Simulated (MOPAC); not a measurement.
# AlCl2F (SMILES [F][Al]([Cl])[Cl]): MNDOD

What is the adiabatic ionisation energy of AlCl2F at MNDOD? 

The results are computed with MOPAC 23.2.5.

## 1. The molecule

AlCl2F has 4 atoms, charge 0, and is taken as a singlet. SMILES: `[F][Al]([Cl])[Cl]`. All atoms were displaced at random from a relaxed shape. The run starts from this shape.

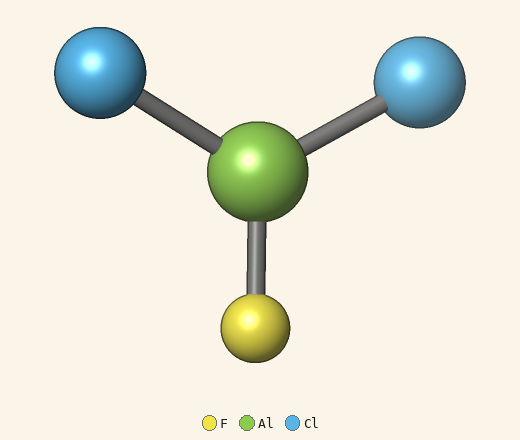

Viewed from a chosen angle; fluorine yellow, aluminium green, chlorine blue.

## 2. A structure relaxation at MNDOD

The input, input.mop:

```
BONDS CYCLES=300 DISP PRECISE EF GNORM=0.01 MNDOD AUX(PRECISION=6) THREADS=1
AlCl2F charge 0

F      0.089901     0.393383     1.674529
Al     0.009094     0.026105     0.072569
Cl     1.225466    -1.479973    -0.666332
Cl    -1.302281     1.052730    -1.118636
```

Run with:

```console
mopac input.mop
```

input.out (excerpt; [...] marks lines left out):

```text
MOPAC v23.2.5
MNDOD CALCULATION RESULTS
[...]
 *  GNORM      - EXIT WHEN GRADIENT NORM DROPS BELOW 0.010
[...]
           Empirical Formula: F Al Cl2  =     4 atoms
      MOLECULAR POINT GROUP   :   C2v
[...]
 CYCLE:     1 TIME:   0.008 TIME LEFT:  2.00D  GRAD.:   106.210 HEAT: -191.7635
[...]
 CYCLE:    15 TIME:   0.008 TIME LEFT:  2.00D  GRAD.:     0.005 HEAT: -195.3685
[...]
     SCF FIELD WAS ACHIEVED
[...]
                              SUM =       -195.36848 KCAL/MOL = FINAL HEAT OF FORMATION
          TOTAL ENERGY            =      -1063.99265 EV
          ELECTRONIC ENERGY       =      -2072.36306 EV
          CORE-CORE REPULSION     =       1008.37041 EV
          COSMO AREA              =        118.90 SQUARE ANGSTROMS
          COSMO VOLUME            =        106.59 CUBIC ANGSTROMS
          GRADIENT NORM           =          0.00468          =       0.00234 PER ATOM
          IONIZATION POTENTIAL    =         12.060214 EV
          HOMO LUMO ENERGIES (EV) =        -12.060 -0.225
          NO. OF FILLED LEVELS    =         12
          MOLECULAR WEIGHT        =        116.8859         POINT GROUP:  C2v
[...]
                             CARTESIAN COORDINATES
   1    F        0.098173805     0.409191815     1.748477755
   2   Al        0.009587713     0.014146647     0.060894351
   3   Cl        1.231350733    -1.488579499    -0.682990044
   4   Cl       -1.314652426     1.060196145    -1.145926296
           Empirical Formula: F Al Cl2  =     4 atoms
      MOLECULAR POINT GROUP   :   C2v
[...]
              NET ATOMIC CHARGES AND DIPOLE CONTRIBUTIONS
  ATOM NO.   TYPE          CHARGE      No. of ELECS.   s-Pop       p-Pop       d-Pop
    1          F          -0.293274        7.2933     1.81343     5.47985
    2         Al           0.484877        2.5151     0.69583     1.36287     0.45642
    3         Cl          -0.095800        7.0958     1.93993     5.14314     0.01273
    4         Cl          -0.095802        7.0958     1.93993     5.14314     0.01273
 DIPOLE           X         Y         Z       TOTAL
 POINT-CHG.    -0.078    -0.346    -1.480     1.521
 HYBRID         0.023     0.100     0.428     0.440
 SUM           -0.055    -0.246    -1.052     1.082
[...]
 * JOB ENDED NORMALLY *
[...]
```

Run time: 0.12 s. Hardware: 1 thread of Arm Neoverse N1, shared host.

Steps, from the record of the run:

```tsv
step	energy from the first frame kept (eV)	largest force (eV/Å)
0	0.0000	3.4567
1	-0.0948	1.9897
2	-0.1429	0.6201
3	-0.1559	0.1480
4	-0.1562	0.0632
5	-0.1563	0.0117
6	-0.1563	0.0087
7	-0.1563	0.0095
8	-0.1563	0.0017
9	-0.1563	0.0012
10	-0.1563	0.0016
11	-0.1563	0.0011
12	-0.1563	0.0003
13	-0.1563	0.0003
14	-0.1563	0.0001
```

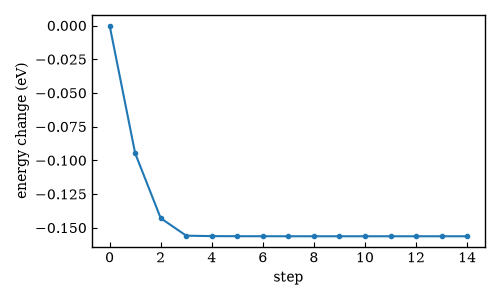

Energy along the run.

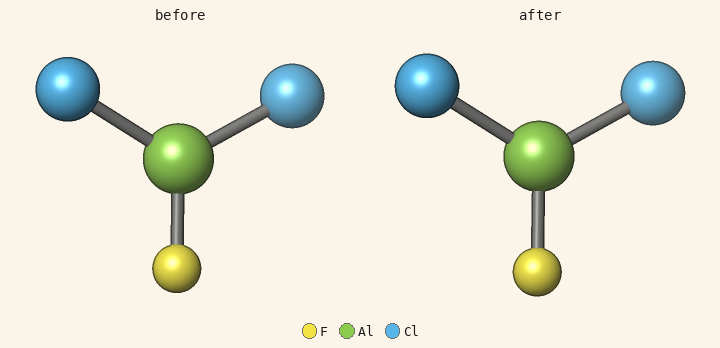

Before and after, at one scale.

After the run. Bond lengths: F1–Al2 1.735 Å, Al2–Cl3 2.075 Å, Al2–Cl4 2.075 Å. Angles: F1–Al2–Cl3 118.9°, F1–Al2–Cl4 118.9°, Cl3–Al2–Cl4 122.2°.

## 3. The doublet cation: a structure relaxation at MNDOD

The input, mol.mop:

```
MNDOD CYCLES=300 GNORM=0.05 DOUBLET DISP CHARGE=1 AUX(PRECISION=6) T=10M THREADS=1
AlCl2F optimise

F      0.098174 1     0.409192 1     1.748478 1
Al     0.009588 1     0.014147 1     0.060894 1
Cl     1.231351 1    -1.488579 1    -0.682990 1
Cl    -1.314652 1     1.060196 1    -1.145926 1
```

Run with:

```console
mopac mol.mop
```

mol.out (excerpt; [...] marks lines left out):

```text
MOPAC v23.2.5
MNDOD CALCULATION RESULTS
[...]
 *  GNORM      - EXIT WHEN GRADIENT NORM DROPS BELOW 0.050
[...]
           Empirical Formula: F Al Cl2  =     4 atoms
      MOLECULAR POINT GROUP   :   C2v
[...]
 CYCLE:     1 TIME:   0.008 TIME LEFT: 10.00M  GRAD.:    54.050 HEAT:  80.23518
[...]
 CYCLE:    23 TIME:   0.008 TIME LEFT: 10.00M  GRAD.:     0.027 HEAT:  72.03078
[...]
     SCF FIELD WAS ACHIEVED
[...]
                              SUM =         72.03078 KCAL/MOL = FINAL HEAT OF FORMATION
          TOTAL ENERGY            =      -1052.39734 EV
          ELECTRONIC ENERGY       =      -2046.97222 EV
          CORE-CORE REPULSION     =        994.57488 EV
          COSMO AREA              =        120.71 SQUARE ANGSTROMS
          COSMO VOLUME            =        109.62 CUBIC ANGSTROMS
          GRADIENT NORM           =          0.02722          =       0.01361 PER ATOM
          IONIZATION POTENTIAL    =         17.440935 EV
          ALPHA SOMO LUMO (EV)    =        -17.511 -5.928
          BETA  SOMO LUMO (EV)    =        -17.441-10.713
          NO. OF ALPHA ELECTRONS  =         12
          NO. OF BETA  ELECTRONS  =         11
          MOLECULAR WEIGHT        =        116.8859         POINT GROUP:  Cs
[...]
                             CARTESIAN COORDINATES
   1    F       -0.045381468     0.569789516     1.793296909
   2   Al        0.169503253    -0.102419139     0.241807663
   3   Cl        1.170378665    -1.475530682    -0.853996530
   4   Cl       -1.288099241     1.031274875    -1.165554380
           Empirical Formula: F Al Cl2  =     4 atoms
      MOLECULAR POINT GROUP   :   Cs
[...]
              NET ATOMIC CHARGES AND DIPOLE CONTRIBUTIONS
  ATOM NO.   TYPE          CHARGE      No. of ELECS.   s-Pop       p-Pop       d-Pop
    1          F          -0.219180        7.2192     1.81015     5.40903
    2         Al           0.572860        2.4271     0.69308     1.31225     0.42181
    3         Cl           0.160762        6.8392     1.94020     4.88521     0.01383
    4         Cl           0.485557        6.5144     1.95782     4.54216     0.01447
 DIPOLE           X         Y         Z       TOTAL
 POINT-CHG.    -1.567     0.700    -3.326     3.743
 HYBRID        -0.106     0.326     0.734     0.810
 SUM           -1.673     1.026    -2.592     3.251
[...]
                    (S**2)  =    0.754726
[...]
 * JOB ENDED NORMALLY *
[...]
```

It took 0.22 s on 1 thread of Arm Neoverse N1, shared host.

Step by step:

```tsv
step	energy from the first frame kept (eV)	largest force (eV/Å)
0	0.0000	2.0045
1	-0.0516	1.2595
2	-0.1018	0.7365
3	-0.2110	1.2214
4	-0.2689	1.3814
5	-0.2977	0.4184
6	-0.3133	0.3284
7	-0.3377	0.4310
8	-0.3458	0.1575
9	-0.3469	0.0885
10	-0.3479	0.1161
11	-0.3488	0.1774
12	-0.3514	0.2857
13	-0.3532	0.0889
14	-0.3535	0.1952
15	-0.3550	0.0786
16	-0.3552	0.0647
17	-0.3554	0.0396
18	-0.3556	0.0322
19	-0.3557	0.0236
20	-0.3557	0.0187
21	-0.3558	0.0024
22	-0.3558	0.0008
```

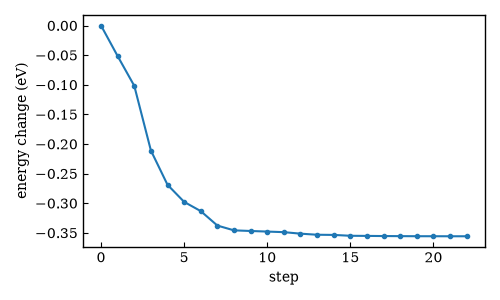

Energy along the run.

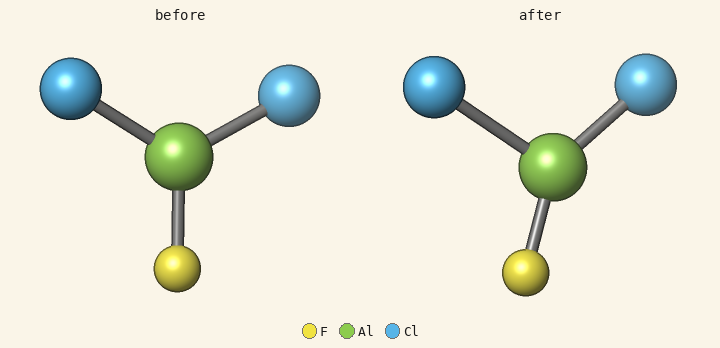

Before and after, at one scale.

After the run. Bond lengths: F1–Al2 1.704 Å, Al2–Cl3 2.022 Å, Al2–Cl4 2.322 Å. Angles: F1–Al2–Cl3 145.4°, F1–Al2–Cl4 106.3°, Cl3–Al2–Cl4 108.3°.

## 4. Summary of results

At MNDOD:

| quantity | value |
| --- | --- |
| run 1, MNDOD: total energy at the end | -39.10101 Eh |
| run 1, MNDOD: dipole moment | 1.08 D |
| run 1, MNDOD: HOMO energy | -12.06 eV |
| run 1, MNDOD: LUMO energy | -0.23 eV |
| run 1, MNDOD: HOMO–LUMO gap | 11.84 eV |
| run 1, MNDOD: heat of formation | -195.4 kcal/mol |
| doublet cation: total energy at the end | -38.67489 Eh |
| doublet cation: HOMO energy (α spin) | -17.51 eV |
| doublet cation: heat of formation | 72.0 kcal/mol |
| doublet cation: ⟨S²⟩ | 0.755 |
| adiabatic ionisation energy (to the doublet cation, no zero-point term) | 11.596 eV |

In words: The adiabatic ionisation energy (to the doublet cation, no zero-point term) is 11.60 eV (267 kcal/mol). The optimisation (run 1, MNDOD) took 14 steps and changed the energy by -0.156 eV. The optimisation (doublet cation) took 22 steps and changed the energy by -0.356 eV.
